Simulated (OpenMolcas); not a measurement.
Single-point calculation, with input and output: GeH4O (part 1 of 3)

GeH4O, SMILES [OH][GeH3], computed with CISD/ANO-R0, RHF, sfX2C, in an applied electric field (OpenMolcas 26.06).

The geometry comes from this level: GFN2-xTB.

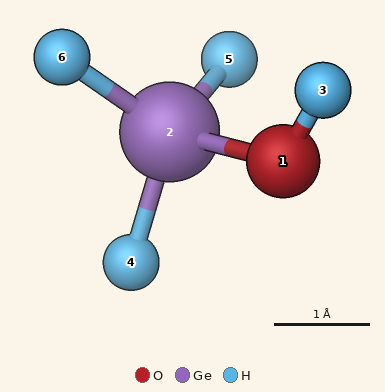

Figure 1. The structure as given in the input (ball-and-stick view, seen at a tilt; atoms are numbered from 1 in the order of the input). Sticks mark near contacts.

Results in brief:

```json
{"quantity": "outcome", "value": "converged"}
{"quantity": "total energy", "value": "−2173.927512 hartree"}
{"quantity": "SCF energy", "value": "−2173.832453 hartree"}
{"quantity": "correlation energy", "value": "−0.095059 hartree"}
{"quantity": "basis functions", "value": "27"}
{"quantity": "HOMO of the SCF reference", "value": "−12.31 eV"}
{"quantity": "LUMO of the SCF reference", "value": "2.40 eV"}
{"quantity": "hardware", "value": "1 thread of Arm Neoverse V2, 24 GiB of memory available, shared host"}
{"quantity": "wall time", "value": "3.3 s"}
{"quantity": "peak memory", "value": "0.41 GiB"}
```

The input:
```
&gateway
  coord
  6
  angstrom
  O        0.432700      -1.161360       0.415110
  Ge      -0.274800       0.294960      -0.207320
  H        1.244820      -1.093110       0.912210
  H       -1.488710      -0.215200      -0.896540
  H        0.689760       0.953490      -1.151560
  H       -0.603760       1.221230       0.928100
  basis = ANO-R0
  group = NoSym

&seward

&ffpt
  dipole
  Y 0.002

&scf
  prorbitals = 1 2

&motra
  frozen = 10

&guga
  electrons = 24
  spin = 1
  inactive = 12
  active = 0
  ciall = 1

&cpf
  sdci
```

Run as:
```bash
export MOLCAS_MEM=1860
pymolcas mol.inp > mol.log
```

Log:
```
--- Start Module: gateway ---

                                              &GATEWAY

                       available to each process: 1.9 GB of memory, 1 thread

++    Symmetry information:
      ---------------------

                    Character Table for C1

                             E
                    a        1  x, y, xy, Rz, z, xz, Ry, yz, Rx, I
--

++    Basis set information:
      ----------------------

      Basis set label: O.ANO-R...2S1P.

      Electronic valence basis set:
      ------------------
      Associated Effective Charge   8.000000 au
      Associated Actual Charge      8.000000 au
      Nuclear Model: Finite nucleus - Gaussian distribution
        Gaussian exponent, Xi/bohr**(-2):  5.86314E+08

      Shell  nPrim  nBasis  Cartesian Spherical Contaminant
         s      13       2        X
         p       8       1        X

      Basis set label: GE.ANO-R...4S3P1D.

      Electronic valence basis set:
      ------------------
      Associated Effective Charge  32.000000 au
      Associated Actual Charge     32.000000 au
      Nuclear Model: Finite nucleus - Gaussian distribution
        Gaussian exponent, Xi/bohr**(-2):  2.52356E+08

      Shell  nPrim  nBasis  Cartesian Spherical Contaminant
         s      20       4        X
         p      15       3        X
         d       9       1                 X

      Basis set label: H.ANO-R...1S.

      Electronic valence basis set:
      ------------------
      Associated Effective Charge   1.000000 au
      Associated Actual Charge      1.000000 au
      Nuclear Model: Finite nucleus - Gaussian distribution
        Gaussian exponent, Xi/bohr**(-2):  2.12482E+09

      Shell  nPrim  nBasis  Cartesian Spherical Contaminant
         s       7       1        X
--

++    Molecular structure info:
      -------------------------

                    ************************************************
                    **** Cartesian Coordinates / bohr, angstrom ****
                    ************************************************

     Center  Label                x              y              z                     x              y              z
        1      O1               0.817684      -2.194652       0.784444              0.432700      -1.161360       0.415110
        2      GE2             -0.519297       0.557394      -0.391778             -0.274800       0.294960      -0.207320
        3      H3               2.352369      -2.065679       1.723827              1.244820      -1.093110       0.912210
        4      H4              -2.813254      -0.406669      -1.694215             -1.488710      -0.215200      -0.896540
        5      H5               1.303457       1.801835      -2.176133              0.689760       0.953490      -1.151560
        6      H6              -1.140941       2.307790       1.753855             -0.603760       1.221230       0.928100

                    ***************************************
                    *    InterNuclear Distances / bohr    *
                    ***************************************

               1 O1            2 GE2           3 H3            4 H4            5 H5            6 H6
    1 O1       0.000000
    2 GE2      3.277922        0.000000
    3 H3       1.803976        4.427500        0.000000
    4 H4       4.745983        2.808558        6.412409        0.000000
    5 H5       4.997290        2.838131        5.591741        4.696493        0.000000
    6 H6       5.004794        2.837969        5.597441        4.696180        4.655736        0.000000

                    *******************************************
                    *    InterNuclear Distances / angstrom    *
                    *******************************************

               1 O1            2 GE2           3 H3            4 H4            5 H5            6 H6
    1 O1       0.000000
    2 GE2      1.734602        0.000000
    3 H3       0.954623        2.342932        0.000000
    4 H4       2.511466        1.486225        3.393301        0.000000
    5 H5       2.644452        1.501874        2.959022        2.485277        0.000000
    6 H6       2.648423        1.501789        2.962038        2.485111        2.463709        0.000000

                    **************************************
                    *    Valence Bond Angles / degree    *
                    **************************************
                          Atom centers                 Phi
                      4 H4       2 GE2      5 H5       112.55
                      4 H4       2 GE2      6 H6       112.55
                      5 H5       2 GE2      6 H6       110.22
--

            Nuclear Potential Energy            129.74395278 au

--- Stop Module: gateway /rc=_RC_ALL_IS_WELL_ ---

--- Start Module: seward ---

                                              &SEWARD

                       available to each process: 1.9 GB of memory, 1 thread

               SEWARD will generate:
                  Multipole Moment integrals up to order  2
                  Kinetic Energy integrals
                  Nuclear Attraction integrals (finite nuclei - Gaussian type)
                  One-Electron Hamiltonian integrals
                  Velocity integrals
                  Relativistic X2C integrals
                  Orbital angular momentum around ( -0.2726   0.0825  -0.1789 )
                  Velocity quadrupole around ( -0.2726   0.0825  -0.1789 )
                  Atomic mean-field integrals
                  Two-Electron Repulsion integrals

                   Integrals are discarded if absolute value <: 1.00E-14
                   Integral cutoff threshold is set to       <: 1.00E-16

            Nuclear Potential Energy            129.74395278 au

      Basis set specifications :
      Symmetry species         a
      Basis functions           27

--- Stop Module: seward /rc=_RC_ALL_IS_WELL_ ---
--- Module seward spent 1 second ---

--- Start Module: ffpt ---

                                               &FFPT

                       available to each process: 1.9 GB of memory, 1 thread

      Header of the ONEINT file:
      --------------------------

      Cartesian coordinates in angstrom:
      -----------------------------------------------------
      No.  Label        X            Y            Z
      -----------------------------------------------------
       1   O1         0.43270000  -1.16136000   0.41511000
       2   GE2       -0.27480000   0.29496000  -0.20732000
       3   H3         1.24482000  -1.09311000   0.91221000
       4   H4        -1.48871000  -0.21520000  -0.89654000
       5   H5         0.68976000   0.95349000  -1.15156000
       6   H6        -0.60376000   1.22123000   0.92810000
      -----------------------------------------------------
      Nuclear repulsion energy =  129.74395278

      The following tasks will be executed:
      -------------------------------------

      FFPT    DIPO    COMP    COMP0   Y= 0.002000

--- Stop Module: ffpt /rc=_RC_ALL_IS_WELL_ ---

--- Start Module: scf ---

                                                &SCF

                       available to each process: 1.9 GB of memory, 1 thread

++    Input section:
      --------------

      Header of the integral files:

      Cartesian coordinates in angstrom:
      -----------------------------------------------------
      No.  Label        X            Y            Z
      -----------------------------------------------------
       1   O1         0.43270000  -1.16136000   0.41511000
       2   GE2       -0.27480000   0.29496000  -0.20732000
       3   H3         1.24482000  -1.09311000   0.91221000
       4   H4        -1.48871000  -0.21520000  -0.89654000
       5   H5         0.68976000   0.95349000  -1.15156000
       6   H6        -0.60376000   1.22123000   0.92810000
      -----------------------------------------------------
      Nuclear repulsion energy =  129.74052670
--

++    Orbital specifications:
      -----------------------

      Symmetry species               1
                                     a
      Frozen orbitals                0
      Occupied orbitals             22
      Secondary orbitals             5
      Deleted orbitals               0
      Total number of orbitals      27
      Number of basis functions     27
--

      Molecular charge                           0.000

++    Optimization specifications:
      ----------------------------

      SCF Algorithm: Conventional
      Minimized density differences are used
      Number of density matrices in core                 5
      Maximum number of NDDO SCF iterations            400
      Maximum number of HF SCF iterations              400
      Threshold for SCF energy change             1.00E-09
      Threshold for density matrix                1.00E-04
      Threshold for Fock matrix                   1.50E-04
      Threshold for linear dependence             1.00E-09
      Threshold at which DIIS is turned on        1.50E-01
      Maximum depth in the DIIS procedure                5
      Maximum depth in the BFGS Hessian update          30
      Threshold at which QNR/C2DIIS is turned on  7.50E-02
      Threshold for Norm(delta) (QNR/C2DIIS)      1.00E-03
      All orbitals punched on: SCFORB
--

      Input vectors read from INPORB
      Orbital file label: *Guess orbitals

++ Convergence information
                                   SCF        iterations: Energy and convergence statistics

Iter     Tot. SCF        One-elec.       Two-elec.     Energy      Max Dij or  Max Fij      DNorm      TNorm      AccCon     Time
         Energy          Energy          Energy        Change      Delta Norm                                                in Sec.

 The total and one-electron energies are shifted by a value of      2000. a.u.

   1  -173.418662494 -1282.718443528   979.559254331   0.00E+00    6.44E-01*   1.98E-01*    9.13E+00   2.49E+02   None         0.
   2  -173.621735426 -1280.011892270   976.649630141  -2.03E-01*   2.83E-01*   1.80E-01*    4.94E+00   2.50E+02   EDIIS        0.
   3  -173.794831067 -1283.108339240   979.572981471  -1.73E-01*   1.91E-01*   7.71E-02*    9.82E-01   2.50E+02   EDIIS        0.
   4  -173.818840116 -1281.487429371   977.928062553  -2.40E-02*   7.72E-02*   4.31E-02*    3.59E-01   2.49E+02   EDIIS        0.
   5  -173.829919908 -1282.346055692   978.775609082  -1.11E-02*   1.16E-02*   1.41E-02*    1.00E-01   2.49E+02   c2DIIS       0.
   6  -173.832354267 -1282.084179742   978.511298772  -2.43E-03*   5.92E-03*   2.06E-03*    1.41E-02   2.49E+02   QNRc2DIIS    0.
   7  -173.832433720 -1282.093277271   978.520316849  -7.95E-05*   4.68E-03*   9.67E-04*    2.86E-03   2.49E+02   QNRc2DIIS    0.
   8  -173.832453005 -1282.095205201   978.522225493  -1.93E-05*   3.13E-04    2.69E-04*    1.83E-03   2.49E+02   QNRc2DIIS    0.
   9  -173.832453282 -1282.097917540   978.524937556  -2.77E-07*   2.71E-04    6.52E-05     1.75E-04   2.49E+02   QNRc2DIIS    0.
  10  -173.832453351 -1282.098281211   978.525301157  -6.98E-08*   3.63E-05    9.60E-06     7.64E-05   2.49E+02   QNRc2DIIS    0.
  11  -173.832453353 -1282.098297138   978.525317083  -1.34E-09*   3.89E-06    1.75E-06     1.36E-04   2.49E+02   QNRc2DIIS    0.
  12  -173.832453353 -1282.098306825   978.525326770  -3.09E-11    1.41E-06    4.63E-07     4.64E-04   2.49E+02   QNRc2DIIS    0.

       Convergence after  12 Iterations
--

 *****************************************************************************************************************************
 *                                             SCF/KS-DFT Program, Final results                                             *
 *                                                       Final Results                                                       *
 *****************************************************************************************************************************

::    Total SCF energy                              -2173.8324533527
      One-electron energy                           -3282.0983068255
      Two-electron energy                             978.5253267701
      Nuclear repulsion energy                        129.7405267026
      Kinetic energy (interpolated)                  2298.9342922832
      Virial theorem                                    0.9455826818
      Total spin, S(S+1)                                0.0000000000
      Total spin, S                                     0.0000000000
      Max non-diagonal density matrix element           0.0000017063
      Max non-diagonal Fock matrix element              0.0000002080

      All orbitals with orbital energies smaller than  E(LUMO)+0.5 are printed

++    Molecular orbitals:
      -------------------

      Title: SCF orbitals

      Molecular orbitals for symmetry species 1: a
```
